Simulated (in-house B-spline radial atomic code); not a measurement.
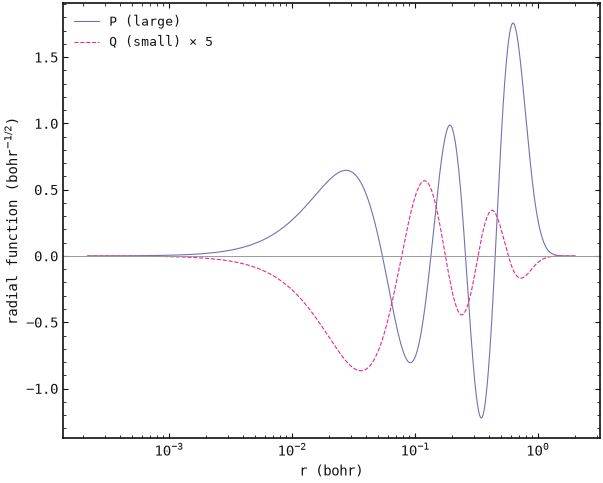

System: U⁸⁹⁺ (Z = 92, 3 electrons), configuration [He] 6p1 (open shells shared over both j by 2j + 1). Theory: Dirac-Hartree-Fock, average of configuration, Fermi nucleus, basis-set limit (computed with an in-house B-spline radial code).

The plot shows the large and small radial components of one occupied spinor.

Which spinor (n, l, j) is it?

Answer. It is 6p3/2. The spinor has κ = −2: the large component has l = 1 and 4 radial nodes (r = 0.0543, 0.135, 0.257 and 0.448 bohr), the small one has l = 2. The small component carries 0.31 % of the norm; ⟨r⟩ = 0.570 bohr and the eigenvalue is −3151 eV. The nodes of P give n − l − 1 and its extent picks the shell; Q has as many nodes as P for κ < 0 and one more for κ > 0.

Cost: the calculation behind this took 0.2 s on one thread (processor not recorded).
